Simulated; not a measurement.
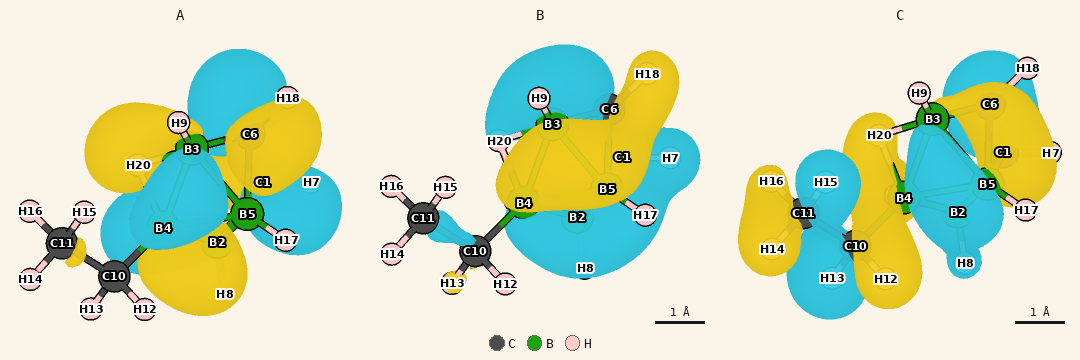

Figure. C4H12B4. Three frontier orbitals at ±0.08 Å⁻³ᐟ² (yellow and cyan are the two phases), in no order.

Geometry: PBE-D4/def2-SVP.

Level of theory: RKS PBE0-D4/def2-TZVP.

Input

```
crystal:
  periodic: [false, false, false]
  atoms:
    - {symbol: C, position_ang: [-1.086852, -2.262911, -0.162833]}
    - {symbol: B, position_ang: [-1.420176, -1.034006, 0.696678]}
    - {symbol: B, position_ang: [0.593447, -0.682793, -1.156337]}
    - {symbol: B, position_ang: [-0.252745, 0.220658, 0.151380]}
    - {symbol: B, position_ang: [0.306956, -1.410219, 0.447227]}
    - {symbol: C, position_ang: [-0.044324, -2.079904, -1.124580]}
    - {symbol: H, position_ang: [-1.381912, -3.284950, 0.125639]}
    - {symbol: H, position_ang: [-2.068796, -0.984585, 1.714276]}
    - {symbol: H, position_ang: [1.623570, -0.346000, -1.688624]}
    - {symbol: C, position_ang: [0.130442, 1.613252, 0.819113]}
    - {symbol: C, position_ang: [0.844857, 2.602943, -0.112167]}
    - {symbol: H, position_ang: [0.779308, 1.387886, 1.693250]}
    - {symbol: H, position_ang: [-0.778307, 2.084987, 1.250769]}
    - {symbol: H, position_ang: [1.113353, 3.544154, 0.409277]}
    - {symbol: H, position_ang: [1.781078, 2.172145, -0.522458]}
    - {symbol: H, position_ang: [0.209252, 2.878608, -0.980075]}
    - {symbol: H, position_ang: [1.113069, -1.808151, 1.250002]}
    - {symbol: H, position_ang: [0.447404, -2.963998, -1.562046]}
    - {symbol: H, position_ang: [-1.617138, 0.057395, -0.018165]}
    - {symbol: H, position_ang: [-0.292477, 0.295519, -1.230338]}
basis:
  gaussian: {orbitals: def2-TZVP, initial_orbitals: start.molden}
hamiltonian: {xc: pbe0, dispersion: d4}
scf: {omitted_lower_state_checks: [starts]}
output: {orbitals: {seedname: orbitals}}
```

Run with:

```sh
dft run in.yaml --threads 2 --pin off --events-out ev --progress --plain --max-ram 32768MiB --backend cuda --devices 0, --max-vram 18GiB
```

### Which picture is the HOMO−1, the HOMO and the LUMO?

C is the HOMO−1 (−8.94 eV). It lies mainly on B5 (about 15 %), C10 (about 15 %), C6 (about 10 %), B4 (about 10 %), C1 (about 10 %) and C11 (about 5 %). B is the HOMO (−7.48 eV). Its weight (Hirshfeld) is mainly on B3 (about 20 %), B2 (about 20 %), B5 (about 15 %), C6 (about 15 %), C1 (about 15 %) and B4 (about 5 %). A is the LUMO (−0.47 eV). It lies mainly on C1 (about 20 %), C6 (about 20 %), B2 (about 10 %), B4 (about 10 %), B3 (about 10 %) and B5 (about 5 %).

### What is the HOMO–LUMO gap?

7.01 eV between the orbital energies.

The PBE0-D4/def2-TZVP single point behind this (20 atoms in its input) took 15 s (wall time) on one NVIDIA H100 GPU, with 2 threads of AMD EPYC 7R13. The host and GPU were shared with other jobs. The program was a development build.
